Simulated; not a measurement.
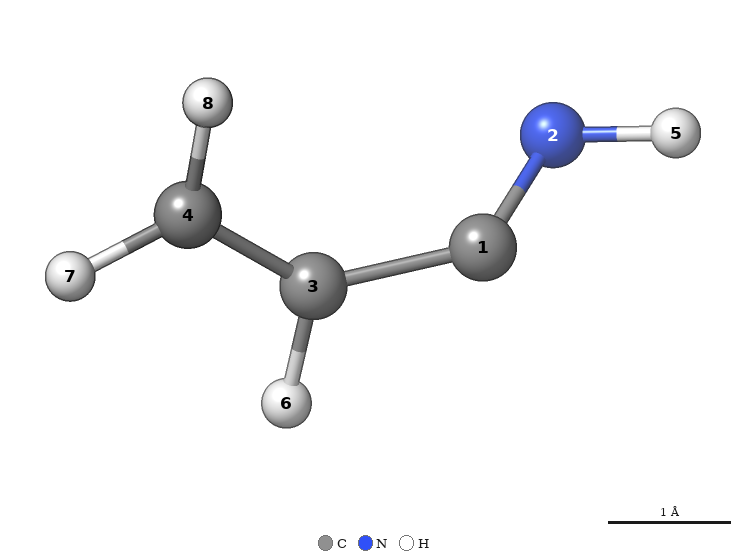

The view is orthographic, and the bar gives the scale. The species has charge −1 and is a spin singlet. The computed structure is the end point of a PBE-D4/def2-SVPD optimisation. No frequency run is at hand to confirm it as a minimum.

Give an XYZ file in the frame of the picture: x to the right, y up, z towards the viewer, origin at the mean of the atomic positions.

```xyz
8
C3H4N
C    1.12  -0.19  -0.15
N    1.70   0.74  -0.86
C   -0.28  -0.50  -0.14
C   -1.31   0.08   0.57
H    2.71   0.76  -0.62
H   -0.50  -1.47  -0.64
H   -2.28  -0.42   0.70
H   -1.15   1.01   1.15
```

The calculation behind this (8 atoms in its input) took 15 s of wall time on 2 threads of Arm Neoverse V1. The host was shared, and the program was a development build.
